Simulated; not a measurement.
# Simulated STM of 1T-SiTe2, 2 layers, AA, part 2 of 3

Wanted: filled- and empty-state images of 1T-SiTe2, 2 layers, AA.

Plane-wave DFT, PBE-D4, built-in PAW (the session's first sound run).

So far. Step 2 (Relaxation): The lattice constant a goes from 3.423 to 3.743 Å.

## 3. Images and spectra

This step: plane-wave DFT, PBE-D4, built-in PAW; Tersoff-Hamann images.

In the Tersoff-Hamann model the current follows the density of the states between the Fermi level and the bias, at the tip's place. That density is a faint tail, so the mesh is dense, empty bands are added and converged tightly, and narrow windows give the spectrum.

The cell differs from the one that the last finished run ended in (c 48.441 → 26.828 Å).

Input file input.yaml:

```yaml
crystal:
  lattice:
    - [3.7428698859, 0.0, 0.0]
    - [-1.871434943, 3.2414204043, 0.0]
    - [0.0, 0.0, 26.8283181784]
  atoms:
    - { symbol: Te, position: [0.6666666667, 0.3333333333, 0.3168294018] }
    - { symbol: Si, position: [0.0, 0.0, 0.3774534436] }
    - { symbol: Te, position: [0.3333333333, 0.6666666667, 0.4381756888] }
    - { symbol: Te, position: [0.6666666667, 0.3333333333, 0.5618243112] }
    - { symbol: Si, position: [0.0, 0.0, 0.6225465564] }
    - { symbol: Te, position: [0.3333333333, 0.6666666667, 0.6831705982] }
kpoints:
  mp_grid: { grid: [24, 24, 1] }
hamiltonian:
  xc: pbe
  dispersion: d4
scf:
  occupations: { method: fermi_dirac, width: 0.05 }
  convergence: { dr2_threshold: 1.0e-09 }
  n_extra_bands: 13
efield:
  axis: 3
  dipole_correction: true
  ramp_position: 0.97
  ramp_width: 0.06
output:
  band_densities:
    - { e_range: [-0.8, 0] }
    - { e_range: [-2.0, 0] }
    - { e_range: [-3.0, 0] }
    - { e_range: [0, 0.8] }
    - { e_range: [0, 2.0] }
    - { e_range: [0, 3.0] }
    - { e_range: [-3.0, -2.8] }
    - { e_range: [-2.8, -2.6] }
    - { e_range: [-2.6, -2.4] }
    - { e_range: [-2.4, -2.2] }
    - { e_range: [-2.2, -2.0] }
    - { e_range: [-2.0, -1.8] }
    - { e_range: [-1.8, -1.6] }
    - { e_range: [-1.6, -1.4] }
    - { e_range: [-1.4, -1.2] }
    - { e_range: [-1.2, -1.0] }
    - { e_range: [-1.0, -0.8] }
    - { e_range: [-0.8, -0.6] }
    - { e_range: [-0.6, -0.4] }
    - { e_range: [-0.4, -0.2] }
    - { e_range: [-0.2, 0.0] }
    - { e_range: [0.0, 0.2] }
    - { e_range: [0.2, 0.4] }
    - { e_range: [0.4, 0.6] }
    - { e_range: [0.6, 0.8] }
    - { e_range: [0.8, 1.0] }
    - { e_range: [1.0, 1.2] }
    - { e_range: [1.2, 1.4] }
    - { e_range: [1.4, 1.6] }
    - { e_range: [1.6, 1.8] }
    - { e_range: [1.8, 2.0] }
    - { e_range: [2.0, 2.2] }
    - { e_range: [2.2, 2.4] }
    - { e_range: [2.4, 2.6] }
    - { e_range: [2.6, 2.8] }
    - { e_range: [2.8, 3.0] }
  band_residual_tolerance: 0.0001
  dos: { projected: true, e_range: [-5, 4] }
  write_potential: true
  write_density: true
  volumetric_format: npy
```

The run is started by

```console
> dft run input.yaml --threads 2 --pin off --max-ram 3072MiB --backend cpu --events-out ev --progress --plain --runs-dir out
```

Numbers of over 12 decimals in the logs are rounded to 6 here.

The program printed:

```text
[...]
Crystal: 6 atoms, lattice volume = 325.487 Å³
Basis set: ecut = 420 eV, 6401 PW (Γ)
Bands: 49, of which v1, the nominal top of the filled ones, is band 36 counted from 1 (35 counted from 0)
Symmetry: 6 space group operations
k-points: 61 of 576 (time reversal used)
[...]
SCF iter   1: F=—  HF=-29193.572041 eV  |F-HF|=—  |Δ(HF+E_count)|=         —  Δρ=1.62e-3  dr2=1.05e-1  ethr=1.77e-3  p=0.000 e·Å  D=2.08e-14 V/Å  ΔV_dip=-0.00 eV  dr2_dipole=9.74e-7  V_vac-E_F(+/−)=4.45/4.45 eV  ⟨swp⟩=9.7  Hψ=15377  notcnv=0  defer=102
efield: sawtooth ramp at fractional position 0.9700 (set: `efield.ramp_position`, or a place that a band, a saddle search or an elastic batch's reference lends), width 0.0600; the density the first Hamiltonian is built on has a dipole p = 0.000 e·Å; the dipole correction subtracts the counter field D = 2.08e-14 V/Å, which shifts the + side's vacuum level by -0.00 eV against the − side's; the planar-averaged density in the ramp window peaks in size at 1.2e-5 e/Å³
[...]
SCF iter   2: F=—  HF=-29193.571188 eV  |F-HF|=—  |Δ(HF+E_count)|=   8.52e-4  Δρ=1.32e-3  dr2=2.38e-2  ethr=1.46e-4  p=0.000 e·Å  D=1.12e-5 V/Å  ΔV_dip=-0.00 eV  dr2_dipole=8.46e-7  V_vac-E_F(+/−)=4.83/4.83 eV  ⟨swp⟩=3.9  Hψ=6139  notcnv=0  defer=262
[...]
SCF iter   9: F=-29193.566772 eV  HF=-29193.566772 eV  |F-HF|=9.09e-11  |Δ(HF+E_count)|=   3.31e-9  Δρ=1.28e-7  dr2=6.07e-11  ethr=1.39e-12  p=0.000 e·Å  D=7.09e-12 V/Å  ΔV_dip=-0.00 eV  dr2_dipole=7.13e-16  V_vac-E_F(+/−)=4.72/4.72 eV  ⟨swp⟩=16.6  Hψ=13415  notcnv=0
SCF 1 converged in 9 iterations: F = -29193.566772 eV  dr2 = 6.07e-11
[...]
SCF converged after 9 iterations
Free energy (F): -29193.566772 eV
[...]
Internal energy: -29193.541691 eV  (E = F + TS)
E sigma→0 (E₀):  -29193.554232 eV
Entropy (-TS):   -0.025081 eV (-4.180 meV/atom)
Fermi energy:    2.134155 eV
Dipole field:    D = 0.000000 V/Å  (p = 0.000000 e·Å, saw-weighted, corrected)
Work function:   Φ+ = 4.7239 eV   Φ− = 4.7239 eV
Levels:          The Fermi level and band energies are counted from a zero that moves with the ramp; work functions are not
[...]
--- Band table (eV; the first three rows and the last of 61) ---
  k-point 0: bands = [... 32 lower, 2.1293, 2.1293, 2.2051, 2.2051, 3.4379, 4.0051, 5.3138, 5.3266, ... 9 higher]
  k-point 1: bands = [... 32 lower, 2.0230, 2.0828, 2.1972, 2.2747, 3.6570, 4.1507, 5.2503, 5.3532, ... 9 higher]
  k-point 2: bands = [... 32 lower, 1.6886, 1.7170, 2.2853, 2.3774, 4.0533, 4.3082, 5.1637, 5.2323, ... 9 higher]
  k-point 60: bands = [... 32 lower, 0.1923, 0.1923, 0.8882, 0.8882, 2.2697, 2.9412, 5.6466, 5.6466, ... 9 higher]
--- Band densities, each state counted as filled ---
  window                                       electrons  max residual (eV)  cut levels
  e_range: [-0.8, 0]                            2.666667             8.0e-6           0
  e_range: [-2, 0]                              8.604167             8.0e-6           0
  e_range: [-3, 0]                             11.982639             8.0e-6           0
  e_range: [0, 0.8]                             1.930556             5.0e-5           0
  e_range: [0, 2]                               3.694444             5.0e-5           0
  e_range: [0, 3]                               4.652778             5.0e-5           0
  e_range: [-3, -2.8]                           0.833333             1.7e-6           0
  e_range: [-2.8, -2.6]                         0.555556             1.7e-6           0
  e_range: [-2.6, -2.4]                         0.687500             1.8e-6           0
  e_range: [-2.4, -2.2]                         0.687500             1.7e-6           0
  e_range: [-2.2, -2]                           0.614583             1.6e-6           0
  e_range: [-2, -1.8]                           0.993056             1.8e-6           0
  e_range: [-1.8, -1.6]                         1.041667             1.7e-6           0
  e_range: [-1.6, -1.4]                         0.701389             1.7e-6           0
  e_range: [-1.4, -1.2]                         1.097222             3.0e-6           0
  e_range: [-1.2, -1]                           1.041667             2.9e-6           0
  e_range: [-1, -0.8]                           1.062500             2.8e-6           0
  e_range: [-0.8, -0.6]                         0.812500             3.1e-6           0
  e_range: [-0.6, -0.4]                         0.732639             3.1e-6           0
  e_range: [-0.4, -0.2]                         0.500000             2.6e-6           0
  e_range: [-0.2, 0]                            0.621528             8.0e-6           0
  e_range: [0, 0.2]                             0.493056             4.8e-5           0
  e_range: [0.2, 0.4]                           0.500000             5.0e-5           0
  e_range: [0.4, 0.6]                           0.500000             4.2e-5           0
  e_range: [0.6, 0.8]                           0.437500             3.4e-5           0
  e_range: [0.8, 1]                             0.444444             3.3e-5           0
  e_range: [1, 1.2]                             0.291667             3.5e-5           0
  e_range: [1.2, 1.4]                           0.315972             3.4e-5           0
  e_range: [1.4, 1.6]                           0.312500             3.4e-5           0
  e_range: [1.6, 1.8]                           0.208333             1.9e-5           0
  e_range: [1.8, 2]                             0.190972             3.1e-5           0
  e_range: [2, 2.2]                             0.250000             2.1e-5           0
  e_range: [2.2, 2.4]                           0.000000                  -           0
  e_range: [2.4, 2.6]                           0.000000                  -           0
  e_range: [2.6, 2.8]                           0.156250             2.5e-5           0
  e_range: [2.8, 3]                             0.552083             2.8e-5           0
```

It took 2.6 min on 2 threads of Arm Neoverse N1, shared host; peak memory 1.2 GiB; 4 min of CPU time.

Reading the cycles: dr2 is the Hartree energy of the density residual (eV), the measure of convergence; HF is the Harris–Foulkes estimate of the energy, which meets the free energy F at convergence.

This step gave:

```yaml
energy_at_zero_smearing: -29193.5542 eV
work_function_upper_face: 4.724 eV
dipole_along_the_normal: 5.07e-8 e·Å
decay_constant_at_minus_0p8_v: 1.265 Å⁻¹
decay_constant_at_minus_2_v: 1.335 Å⁻¹
decay_constant_at_minus_3_v: 1.347 Å⁻¹
decay_constant_at_plus_0p8_v: 1.332 Å⁻¹
decay_constant_at_plus_2_v: 1.012 Å⁻¹
decay_constant_at_plus_3_v: 0.9052 Å⁻¹
```

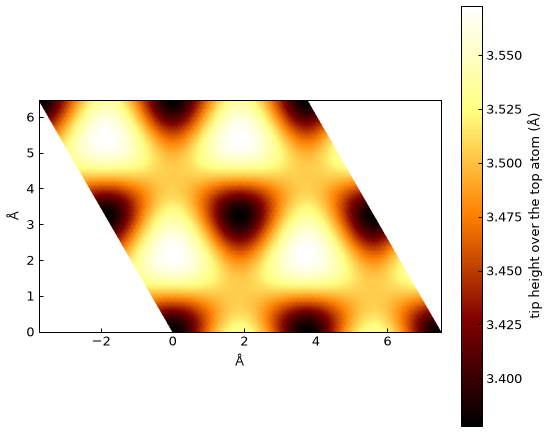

Tip height over the top atom over a1 and a2. Constant current at the density 1.459e-05 e/Å^3, sample bias +0.8 V. The cell is repeated, with its origin at the lower left corner.

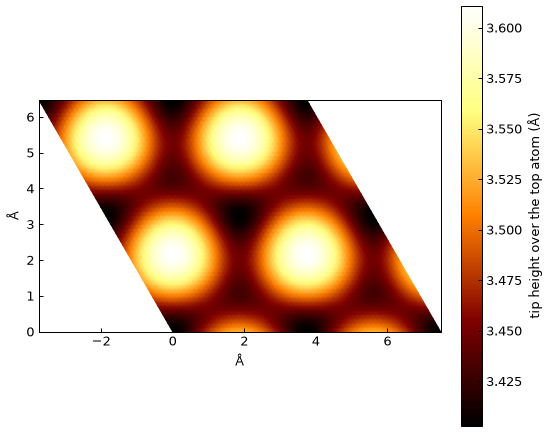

Tip height over the top atom over a1 and a2. Constant current at the density 5.123e-05 e/Å^3, sample bias +2 V. The cell is repeated, with its origin at the lower left corner.

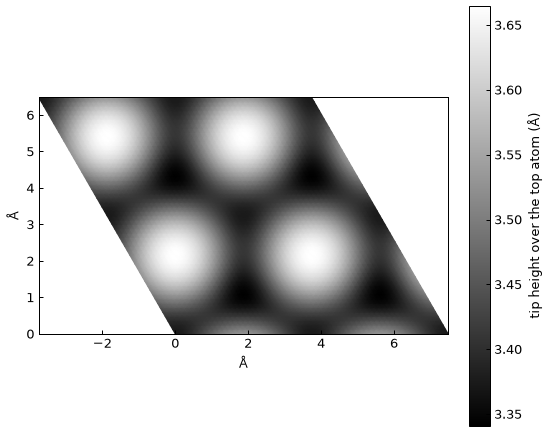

Tip height over the top atom over a1 and a2. Constant current at the density 1.018e-04 e/Å^3, sample bias -2 V. The cell is repeated, with its origin at the lower left corner.

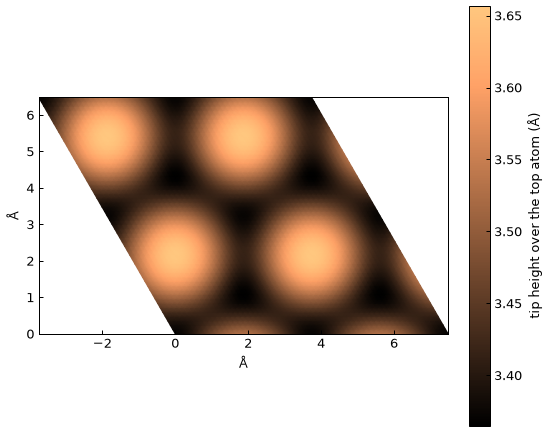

Tip height over the top atom over a1 and a2. Constant current at the density 1.285e-04 e/Å^3, sample bias -3 V. The cell is repeated, with its origin at the lower left corner.

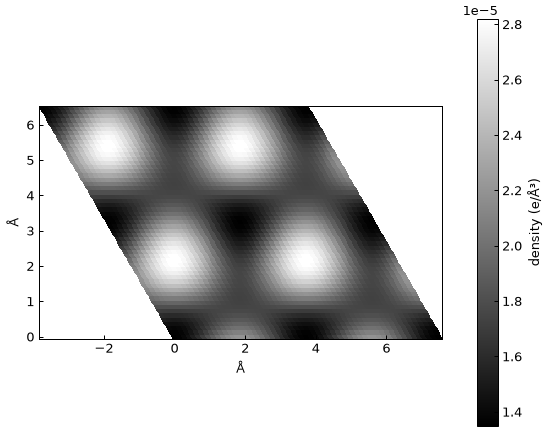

Density over a1 and a2. Constant height 3.5 Å over the top atom, sample bias -0.8 V. The cell is repeated, with its origin at the lower left corner.

Local density of states 4 A over the top atom against energy, zero at the Fermi level; values in e/(Å³ eV):

| energy (eV) | mean over the cell | over Te (atom 6) | over Si (atom 5) |
| --- | --- | --- | --- |
| -2.90 | 3.3e-6 | 5.2e-6 | 2.0e-6 |
| -2.50 | 6.4e-6 | 8.1e-6 | 5.2e-6 |
| -2.10 | 5.4e-6 | 7.3e-6 | 4.1e-6 |
| -1.50 | 1.4e-5 | 1.7e-5 | 1.2e-5 |
| -1.10 | 2.0e-5 | 3.4e-5 | 1.6e-5 |
| -0.70 | 9.4e-6 | 1.3e-5 | 7.9e-6 |
| -0.30 | 4.6e-6 | 5.5e-6 | 3.9e-6 |
| -0.10 | 5.3e-6 | 7.1e-6 | 1.9e-6 |
| 0.30 | 5.1e-6 | 5.7e-6 | 3.8e-6 |
| 0.70 | 5.7e-6 | 6.8e-6 | 4.4e-6 |
| 1.10 | 3.3e-6 | 3.8e-6 | 3.0e-6 |
| 1.50 | 1.7e-5 | 2.1e-5 | 1.4e-5 |
| 2.10 | 7.0e-5 | 7.9e-5 | 6.6e-5 |
| 2.50 | 0 | 0 | 0 |
| 2.90 | 1.5e-4 | 1.1e-4 | 1.6e-4 |

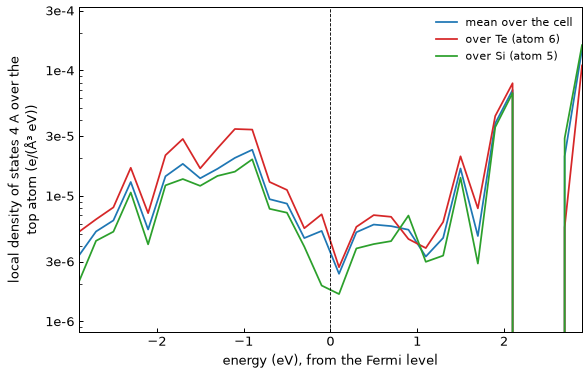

Local density of states 4 A over the top atom, plotted against energy.

States from 0 to 3 eV. The planar mean of the window's density by height over the top atom:

| height over the top atom (Å) | planar mean of the window's density (e/Å³) |
| --- | --- |
| 1.50 | 0.00833 |
| 1.75 | 0.00497 |
| 2.00 | 0.00296 |
| 2.25 | 0.00178 |
| 2.50 | 0.00108 |
| 2.75 | 6.6e-4 |
| 3.00 | 4.1e-4 |
| 3.25 | 2.6e-4 |
| 3.50 | 1.6e-4 |
| 3.75 | 1.0e-4 |
| 4.00 | 6.6e-5 |
| 4.25 | 4.2e-5 |
| 4.50 | 2.7e-5 |
| 4.75 | 1.7e-5 |
| 5.00 | 1.1e-5 |
| 5.25 | 7.1e-6 |
| 5.50 | 4.6e-6 |
| 5.75 | 3.0e-6 |
| 6.00 | 2.0e-6 |
| 6.25 | 1.3e-6 |
| 6.50 | 8.6e-7 |
| 6.75 | 5.8e-7 |

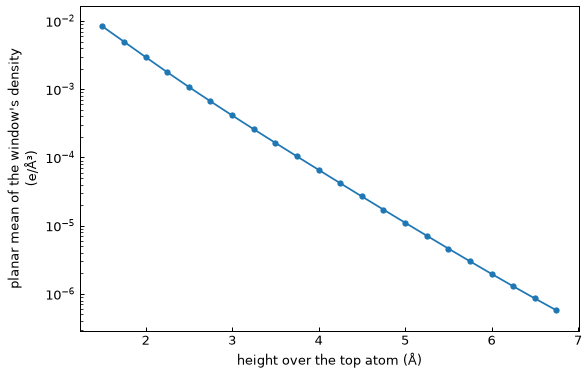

Planar mean of the window's density against height over the top atom.

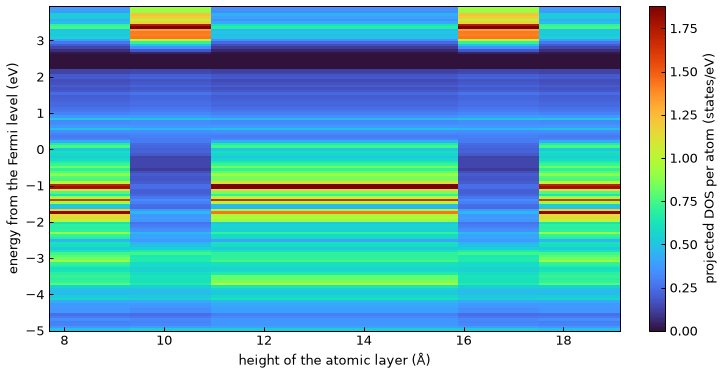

Projected DOS per atom over height of the atomic layer and energy from the Fermi level. Layers: Te Si Te Te Si Te from below.

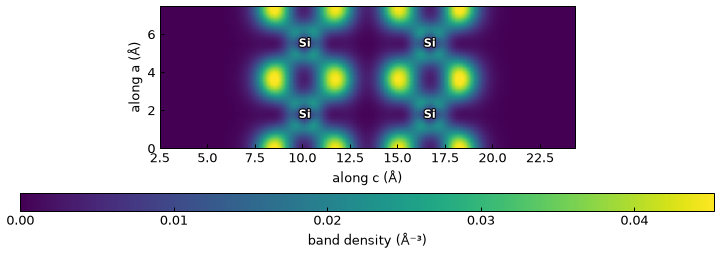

Band density in the ca plane at fractional y = 0.000, with atoms of Si within 0.2 Å of it. The map starts off the cell's origin, so that atoms lie inside it. The far vacuum is left out of the map.

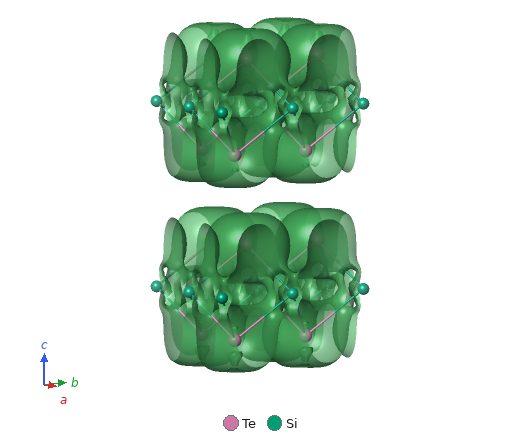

Surface of band density = 0.017 Å⁻³, which holds about 70 % of the integral of its size. 2×2×1 cells are drawn.

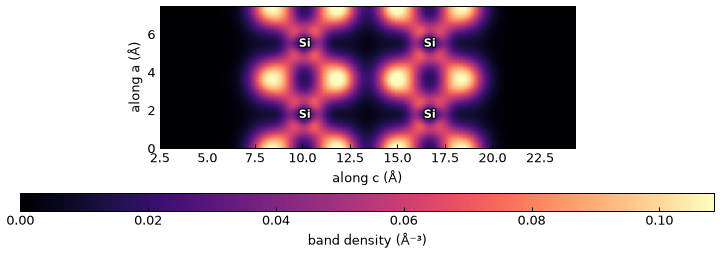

Band density in the ca plane at fractional y = 0.000, with atoms of Si within 0.2 Å of it. The map starts off the cell's origin, so that atoms lie inside it. The far vacuum is left out of the map.

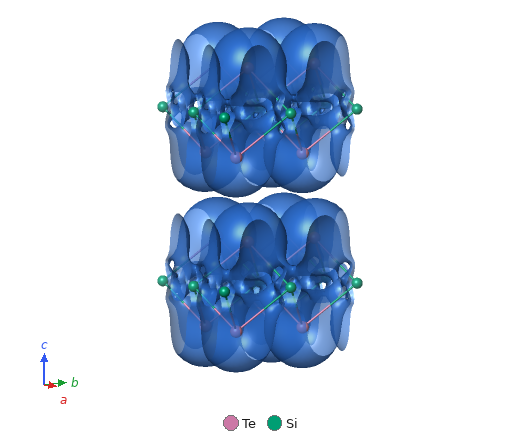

Surface of band density = 0.052 Å⁻³, which holds about 70 % of the integral of its size. 2×2×1 cells are drawn.

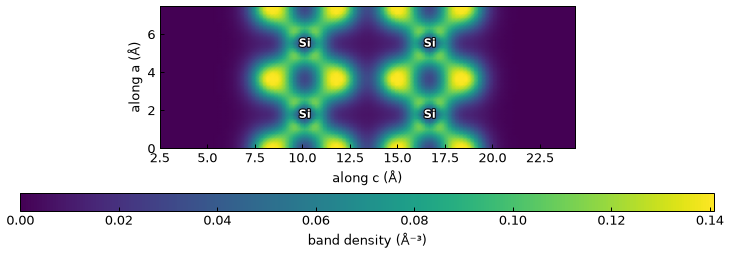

Band density in the ca plane at fractional y = 0.000, with atoms of Si within 0.2 Å of it. The map starts off the cell's origin, so that atoms lie inside it. The far vacuum is left out of the map.

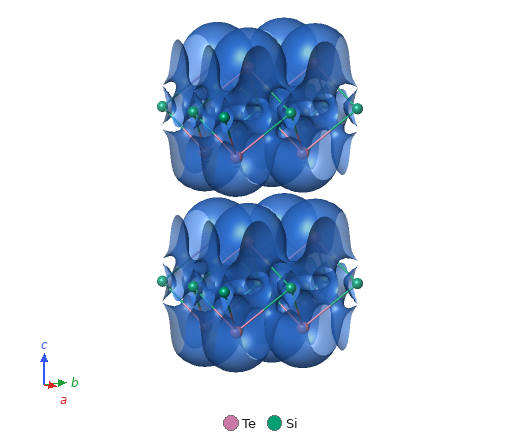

Surface of band density = 0.074 Å⁻³, which holds about 70 % of the integral of its size. 2×2×1 cells are drawn.

By hand: a state at energy E under a flat barrier decays with κ = 0.512 √(barrier in eV) Å⁻¹. For the window at +0.8 V the mean barrier is 4.72 − (+0.40) = 4.32 eV, so κ = 1.07 Å⁻¹ for states at the zone centre; the fit gives 1.33 Å⁻¹. It is larger, as for states with momentum along the surface, which decay faster.

Over the biases and setpoints the corrugation runs from 0.066 to 0.33 Å.

(Continued in part 3 of 3.)

[Logs are printed without paths, hosts, clocks, repeated set-up lines and the standing remarks that a program may print on its own settings, such as how far it seeks lower states.]

[Hosts, paths, dates, database ids (printed as entryN), source tags and the programs' standing remarks are cut or masked in the printed files.]
